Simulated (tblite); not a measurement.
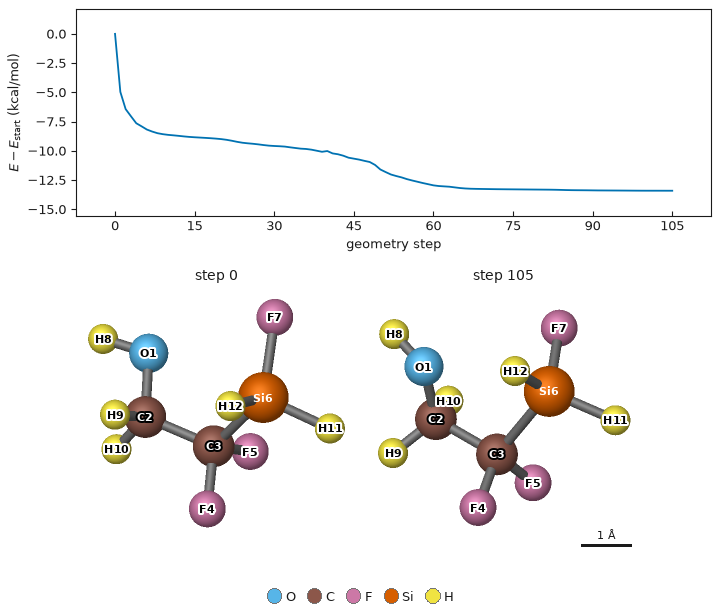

First and last geometry of a relaxation of C$_{2}$H$_{5}$F$_{3}$OSi, with the history of the run. A ball-and-stick model, seen at a tilt.

Level of theory: GFN2-xTB geometry optimisation, gas phase (tblite). 

Question: Read the history and describe the run.

Answer: It converged. The largest move after the best rigid fit is that of H9, 1.46 Å. By element the largest moves are H 1.46 Å, O 1.27 Å, F 0.69 Å, C 0.23 Å, Si 0.16 Å. Near-neighbour distances that change, for instance: O1–Si6 3.176 → 2.651 Å, C3–Si6 1.850 → 1.937 Å, Si6–F7 1.676 → 1.607 Å, O1–H8 0.996 → 0.963 Å. Among the angles between lasting bonds that change: H11–Si6–H12 107.8° → 117.6°, C3–Si6–F7 114.7° → 105.2°, O1–C2–C3 112.2° → 104.4°. Among other motions, groups turn about C2–C3 by about 90°. After 105 geometry steps the energy has fallen by 13.4 kcal/mol. Cost: 0.91 s on 1 thread of Arm Neoverse N1, on a shared host.
